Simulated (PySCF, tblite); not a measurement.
**C₆H₉ClO: geometry, infrared bands and NMR shifts**

What infrared bands and NMR shifts should C₆H₉ClO (`C[C@H]1C[C@@H](C(=O)Cl)C1`) show?

Computed with tblite 0.8.0 and PySCF 2.14.0, with density-fitted response routines of our own, on a single molecule in the gas phase. Atoms count from 0, in the outputs and in this text.

## Step 1: The starting structure

17 atoms, charge 0, multiplicity 1; geometry from: force field or distance geometry start.

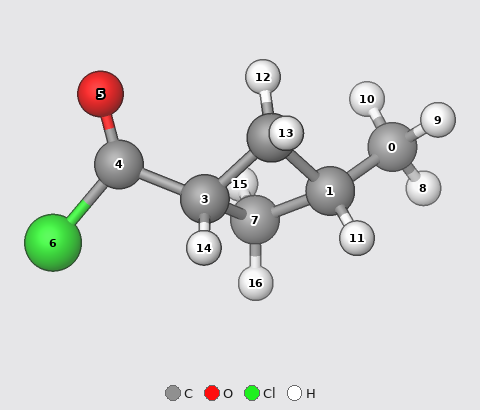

The starting geometry (carbon grey, oxygen red, chlorine green, hydrogen white), atoms numbered.

## Step 2: Optimising the geometry with GFN2-xTB

What the job is given:

```
{"job": {"kind": "relax", "xc": "GFN2-xTB", "basis": "xTB"}, "charge": 0, "multiplicity": 1}
C     -2.236700     0.085700     0.234400
C     -0.881000     0.480200    -0.293100
C      0.197300     0.843000     0.780700
C      1.241800     0.153400    -0.133900
C      2.388800    -0.637100     0.579900
O      2.531000    -0.735400     1.787400
Cl     3.451400    -1.345400    -0.620500
C      0.066700    -0.679300    -0.694500
H     -2.859500    -0.314200    -0.573000
H     -2.763300     0.959100     0.657300
H     -2.183800    -0.675100     1.017400
H     -0.961300     1.237100    -1.067400
H      0.034000     0.371100     1.763600
H      0.344500     1.917900     0.928100
H      1.638700     0.859900    -0.868500
H     -0.122100    -1.627000    -0.158400
H      0.106500    -0.882000    -1.769600
```

Started as:

```bash
$ OMP_NUM_THREADS=1 python probes_run.py task.json out
```

One launch serves the whole session: the jobs run in the order shown.

Standard output:

```text
step      E/eV     max force
  0    -708.46160    2.974
  1    -708.61397    3.305
  2    -708.69371    0.835
  3    -708.72439    0.415
  4    -708.73848    0.188
  5    -708.74134    0.170
  6    -708.74461    0.113
  7    -708.74610    0.108
  8    -708.74803    0.113
  9    -708.74958    0.089
 10    -708.75103    0.083
 11    -708.75208    0.077
 12    -708.75298    0.072
 13    -708.75386    0.090
 14    -708.75492    0.093
 15    -708.75634    0.132
 16    -708.75839    0.188
 17    -708.76101    0.200
 18    -708.76369    0.142
 19    -708.76606    0.115
 20    -708.76821    0.119
 21    -708.77043    0.129
 22    -708.77279    0.120
 23    -708.77494    0.113
 24    -708.77670    0.108
 25    -708.77834    0.130
 26    -708.78005    0.127
 27    -708.78167    0.119
 28    -708.78324    0.110
 29    -708.78504    0.098
 30    -708.78716    0.120
 31    -708.78935    0.126
 32    -708.79126    0.114
 33    -708.79285    0.112
 34    -708.79427    0.131
 35    -708.79549    0.133
 36    -708.79656    0.077
 37    -708.79752    0.065
 38    -708.79817    0.057
 39    -708.79875    0.051
 40    -708.79918    0.046
 41    -708.79949    0.051
 42    -708.79988    0.056
 43    -708.80046    0.070
 44    -708.80123    0.080
 45    -708.80197    0.070
 46    -708.80255    0.070
 47    -708.80299    0.064
 48    -708.80336    0.057
 49    -708.80359    0.035
 50    -708.80373    0.039
 51    -708.80383    0.024
 52    -708.80393    0.030
 53    -708.80402    0.021
 54    -708.80408    0.014
 55    -708.80411    0.014
 56    -708.80415    0.013
 57    -708.80419    0.013
 58    -708.80422    0.014
 59    -708.80425    0.016
 60    -708.80427    0.014
 61    -708.80430    0.015
 62    -708.80433    0.011
 63    -708.80434    0.008
```

Relaxation path: (not every step is listed)

```tsv
step	energy from step 0 (eV)	largest force (eV/Å)
0	0.0000	2.9736
1	-0.1524	3.3045
2	-0.2321	0.8345
3	-0.2628	0.4155
4	-0.2769	0.1881
5	-0.2797	0.1701
6	-0.2830	0.1127
7	-0.2845	0.1080
8	-0.2864	0.1135
13	-0.2923	0.0899
18	-0.3021	0.1419
23	-0.3133	0.1134
28	-0.3216	0.1099
33	-0.3313	0.1120
38	-0.3366	0.0570
43	-0.3389	0.0702
48	-0.3418	0.0567
53	-0.3424	0.0211
58	-0.3426	0.0144
59	-0.3427	0.0164
60	-0.3427	0.0145
61	-0.3427	0.0146
62	-0.3427	0.0112
63	-0.3427	0.0077
```

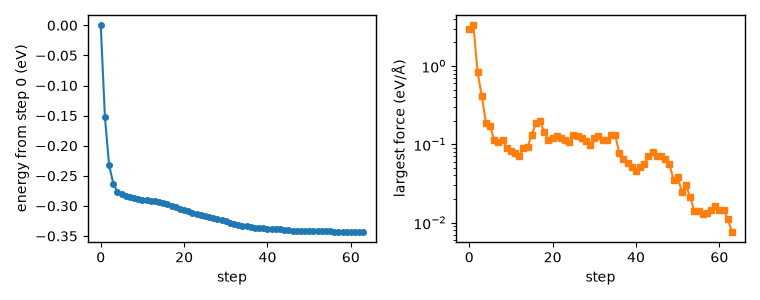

Energy and force, step by step.

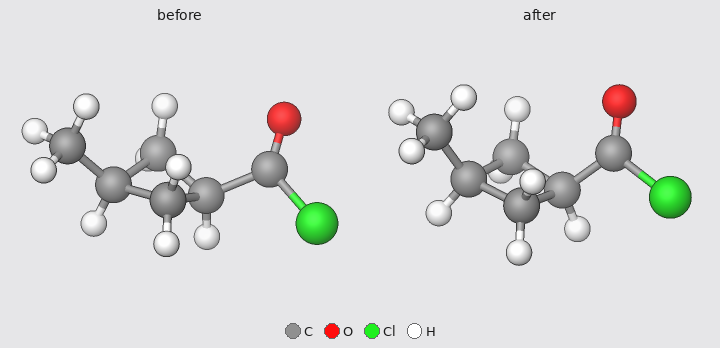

Before and after, at one scale.

Close pairs (by a distance rule), those that changed most:

```tsv
bond	before (Å)	after (Å)	change (Å)
C3–C4	1.565	1.484	-0.081
C4–O5	1.220	1.184	-0.036
C4–Cl6	1.753	1.780	+0.028
C1–C2	1.564	1.540	-0.024
C7–H15	1.105	1.088	-0.017
C0–H9	1.104	1.088	-0.016
C2–H12	1.102	1.088	-0.015
C2–C3	1.550	1.538	-0.013
```

The end geometry stands in the next job.

## Step 3: Harmonic vibrations with GFN2-xTB

What the job is given:

```
{"job": {"kind": "ir", "xc": "GFN2-xTB", "basis": "xTB"}, "charge": 0, "multiplicity": 1}
C     -2.080340    -0.106390     0.415020
C     -0.892687     0.513168    -0.296860
C      0.222885     1.066944     0.609378
C      1.259440     0.207189    -0.132518
C      2.026702    -0.743878     0.709971
O      1.910489    -0.984173     1.863334
Cl     3.209601    -1.651990    -0.262685
C      0.110305    -0.478243    -0.915857
H     -2.725642    -0.616365    -0.297181
H     -2.661829     0.661646     0.920272
H     -1.743488    -0.827583     1.156349
H     -1.238428     1.250712    -1.022986
H      0.114798     0.770861     1.650502
H      0.391561     2.139223     0.556355
H      1.935703     0.763371    -0.780197
H     -0.061294    -1.507115    -0.606039
H      0.215228    -0.445347    -1.996931
```

Standard output:

```text
mode    cm-1     km/mol
  1      22.3      0.49
  2      29.0      0.52
  3     156.2      1.19
  4     219.3      0.17
  5     237.4      1.62
  6     317.4      4.68
  7     342.9      5.24
  8     410.6      0.44
  9     439.2      0.94
 10     602.5      2.27
 11     660.0      6.19
 12     704.0    124.59
 13     838.1      2.97
 14     874.9     67.20
 15     919.9     48.78
 16     947.0     27.78
 17     958.4      1.54
 18    1019.0      0.21
 19    1054.5     25.12
 20    1079.3     19.41
 21    1104.9     14.54
 22    1139.5      5.51
 23    1143.6      5.40
 24    1185.7      4.80
 25    1204.8      4.49
 26    1236.0      0.33
 27    1240.4      6.90
 28    1254.3      0.86
 29    1291.2     23.55
 30    1331.9     14.05
 31    1411.4      4.95
 32    1460.2      3.54
 33    1470.8      1.27
 34    1495.3      3.63
 35    1499.0      1.89
 36    1835.2    375.92
 37    2969.5     26.26
 38    2989.2     16.86
 39    3016.1      9.43
 40    3025.3     12.84
 41    3028.0     19.20
 42    3029.0     15.56
 43    3033.9     49.56
 44    3036.7     51.90
 45    3039.4     27.22
```

Which atoms move in the most intense modes:

```tsv
cm⁻¹	km/mol	atoms
704	124.6	C4 43 %, C3 14 %
875	67.2	C4 21 %, H16 12 %, C0 12 %, H13 11 %
920	48.8	C2 25 %, C7 21 %, C4 13 %, H13 13 %
947	27.8	H10 24 %, H11 11 %
1835	375.9	C4 60 %, O5 39 %
3034	49.6	H8 68 %, H9 13 %
3037	51.9	H9 45 %, H10 33 %
3039	27.2	H10 53 %, H9 32 %
```

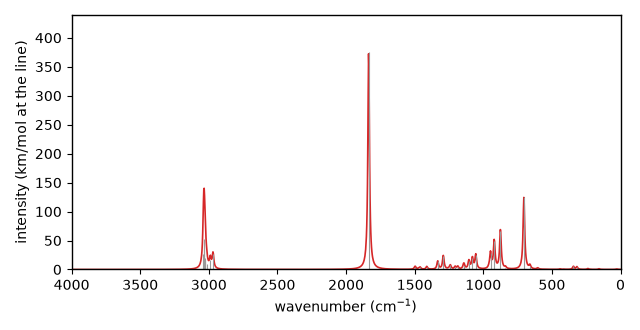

The infrared spectrum from these modes, unscaled. Lines are broadened to a width of 14 cm⁻¹ (Lorentzian).

## Step 4: NMR shieldings: PBE0/pcSseg-1

Settings changed since step 3:

```diff
@@ -1,2 +1,2 @@
-{"job": {"kind": "ir", "xc": "GFN2-xTB", "basis": "xTB"}, "charge": 0, "multiplicity": 1}
+{"job": {"kind": "nmr", "xc": "PBE0", "basis": "pcSseg-1"}, "charge": 0, "multiplicity": 1}
 C     -2.080340    -0.106390     0.415020
```

Method: GIAO PBE0/pcSseg-1 NMR shielding, non-relativistic, gas phase.

Standard output:

```text
coarse grid: 14808 points
cycle   1  E = -768.6990073752  dE =  1.182e+00  |g| = 8.293e-01  |ddm| = 3.719e+00
cycle   2  E = -768.2302537790  dE =  4.688e-01  |g| = 1.791e+00  |ddm| = 1.853e+00
cycle   3  E = -768.8317318066  dE = -6.015e-01  |g| = 1.947e-01  |ddm| = 1.411e+00
cycle   4  E = -768.8400301083  dE = -8.298e-03  |g| = 7.689e-02  |ddm| = 2.550e-01
cycle   5  E = -768.8412340244  dE = -1.204e-03  |g| = 1.794e-02  |ddm| = 7.826e-02
cycle   6  E = -768.8413053225  dE = -7.130e-05  |g| = 5.217e-03  |ddm| = 2.026e-02
cycle   7  E = -768.8413116418  dE = -6.319e-06  |g| = 1.468e-03  |ddm| = 6.583e-03
final grid: 138552 points
cycle   8  E = -768.9006555679  dE = -3.035e-05  |g| = 1.402e-02  |ddm| = 3.621e-02
cycle   9  E = -768.9005664129  dE =  8.916e-05  |g| = 2.573e-02  |ddm| = 2.871e-02
cycle  10  E = -768.9006943450  dE = -1.279e-04  |g| = 3.299e-03  |ddm| = 1.954e-02
cycle  11  E = -768.9006966397  dE = -2.295e-06  |g| = 3.680e-04  |ddm| = 2.830e-03
cycle  12  E = -768.9006966636  dE = -2.388e-08  |g| = 1.190e-04  |ddm| = 4.718e-04
cycle  13  E = -768.9006966668  dE = -3.180e-09  |g| = 3.129e-05  |ddm| = 1.367e-04
cycle  14  E = -768.9006966670  dE = -2.299e-10  |g| = 8.185e-06  |ddm| = 3.387e-05
converged SCF energy = -768.9006966670

GIAO shielding tensors (ppm)
atom      isotropic    diamagn.    paramagn.     s11        s22        s33       span
  0 C      161.880     245.776     -83.896    148.909    151.955    184.775     35.865
  1 C      161.760     249.868     -88.109    151.245    165.127    168.907     17.663
  2 C      157.503     249.077     -91.574    145.084    149.426    177.997     32.913
  3 C      142.884     256.044    -113.159    121.667    131.762    175.225     53.558
  4 C        0.044     249.845    -249.800   -113.881     44.471     69.544    183.425
  5 O     -236.891     397.863    -634.754   -603.401   -364.411    257.140    860.541
  6 Cl     505.661    1145.113    -639.452    149.126    400.078    967.779    818.653
  7 C      150.375     248.356     -97.981    132.027    141.196    177.903     45.876
  8 H       30.550      28.895       1.654     26.286     27.790     37.572     11.286
  9 H       30.489      28.739       1.751     26.322     27.557     37.589     11.267
 10 H       30.782      30.144       0.638     26.869     30.569     34.907      8.037
 11 H       29.511      32.094      -2.584     25.300     28.681     34.551      9.251
 12 H       29.477      31.564      -2.087     26.595     28.735     33.101      6.506
 13 H       29.557      31.125      -1.568     26.162     26.936     35.574      9.412
 14 H       28.465      31.482      -3.017     24.437     28.757     32.200      7.764
 15 H       30.011      31.180      -1.169     26.524     30.535     32.975      6.451
 16 H       28.903      30.982      -2.079     25.408     27.395     33.906      8.498
```

Wall time 29 s (1 thread of Arm Neoverse V2, shared host); peak memory 0.85 GiB.

Shifts follow as δ = σ(reference) − σ, with reference shieldings (ppm) from runs at the same level and on the same kind of geometry: 1H TMS 31.72, 13C TMS 186.9, 17O H2O 336.1, 35Cl HCl 950. The references are single molecules in the gas phase, so shifts against H2O, NH3, PH3, H3PO4 or CFCl3 are not on the usual liquid scales and can be off by tens of ppm. Atoms listed in one row are averaged.

```tsv
atoms	environment	σ (ppm)	δ (ppm)	δ scaled to CDCl3
C4	carbonyl carbon	0.0	186.9	180.5
C3	sp3 CH α to a carbonyl	142.9	44.0	41.1
C2, C7	sp3 CH2 in a ring	153.9	33.0	30.3
C1	sp3 CH in a ring	161.8	25.2	22.6
C0	methyl carbon	161.9	25.0	22.5
H14	hydrogen on an sp3 CH α to a carbonyl	28.46	3.25	3.17
H13, H16	hydrogen on an sp3 CH2 in a ring	29.23	2.49	2.45
H11	hydrogen on an sp3 CH in a ring	29.51	2.21	2.19
H12, H15	hydrogen on an sp3 CH2 in a ring	29.74	1.97	1.97
H8, H9, H10	hydrogen on a methyl carbon	30.61	1.11	1.15
O5	carbonyl oxygen	-236.9	573.0	–
Cl6	chlorine bonded to C	506	444	–
```

The scaled column applies a straight-line fit of computed shieldings to shifts measured in CDCl3, with any fitted terms for Cl, Br or S neighbours (root-mean-square error 0.16 ppm for H, 1.9 ppm for C).

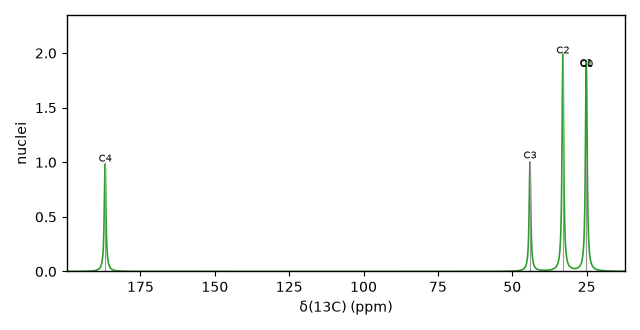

13C lines at the computed shifts, without couplings. Lines are broadened to a width of 0.65 ppm (Lorentzian).

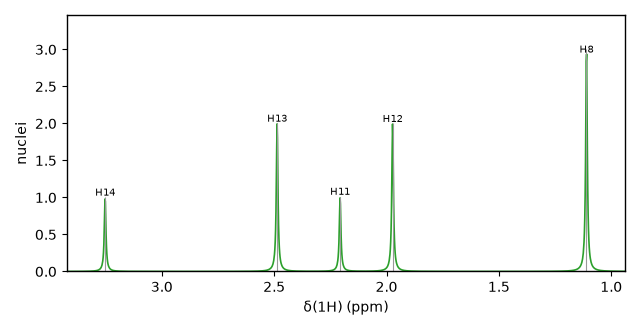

1H lines at the computed shifts, without couplings. Lines are broadened to a width of 0.01 ppm (Lorentzian).

The run also stored atomic charges by several schemes (e):

```tsv
atoms	Mulliken	IAO	Hirshfeld	ESP fit
C0	-0.19	-0.42	-0.12	-0.69
C1	-0.39	-0.10	-0.02	0.59
C2, C7	-0.04	-0.26	-0.07	-0.48
C3	-0.38	-0.17	-0.04	0.28
C4	0.33	0.37	0.19	0.30
O5	-0.29	-0.35	-0.20	-0.33
Cl6	-0.13	-0.11	-0.07	-0.16
```

IAO charges:

C0 -0.42; C1 -0.10; C2 -0.27; C3 -0.17; C4 0.37; O5 -0.35; Cl6 -0.11; C7 -0.26; H8 0.14; H9 0.14; H10 0.14; H11 0.13; H12 0.15; H13 0.14; H14 0.17; H15 0.14; H16 0.15

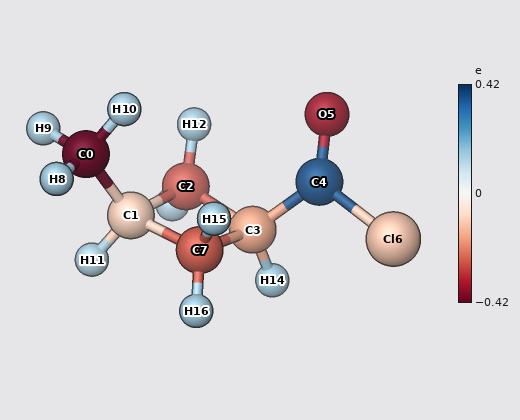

IAO charges, as colours on the atoms.

Mayer bond orders: C0–C1 1.04, C1–C2 0.99, C2–C3 1.00, C3–C4 0.90, C4–O5 2.08, C4–Cl6 0.95, C3–C7 0.97, C7–C1 0.99.

Ring of atoms C1, C2, C3, C7: NICS(0) -1.6, NICS(1) -0.7, NICS(1)zz 4.0 ppm (means of both faces).

## Step 5: Summary of results

| quantity | value |
| --- | --- |
| strongest single infrared mode (GFN2-xTB) | 1835 cm⁻¹, 376 km/mol |
| zero-point energy (GFN2-xTB) | 86.2 kcal/mol |
| 13C shifts against TMS (PBE0/pcSseg-1, means over atoms taken as alike) | 186.9, 44.0, 33.0, 25.2, 25.0 ppm |
| 1H shifts against TMS (PBE0/pcSseg-1, means over atoms taken as alike) | 3.25, 2.49, 2.21, 1.97, 1.11 ppm |
| 17O shifts against H2O (PBE0/pcSseg-1) | 573.0 ppm |
| 35Cl shifts against HCl (PBE0/pcSseg-1) | 444 ppm |

**Reading.** Relaxing lowered the energy by 0.343 eV in 63 steps; the close pair that moved most is C3–C4, from 1.565 to 1.484 Å. No mode is imaginary among the 45: a minimum at this level. The strongest single mode, at 1835 cm⁻¹, moves mainly C4 and O5. GFN2-xTB is a fitted tight-binding method: band positions and strengths are rough. Its intensities can rank the bands wrongly.
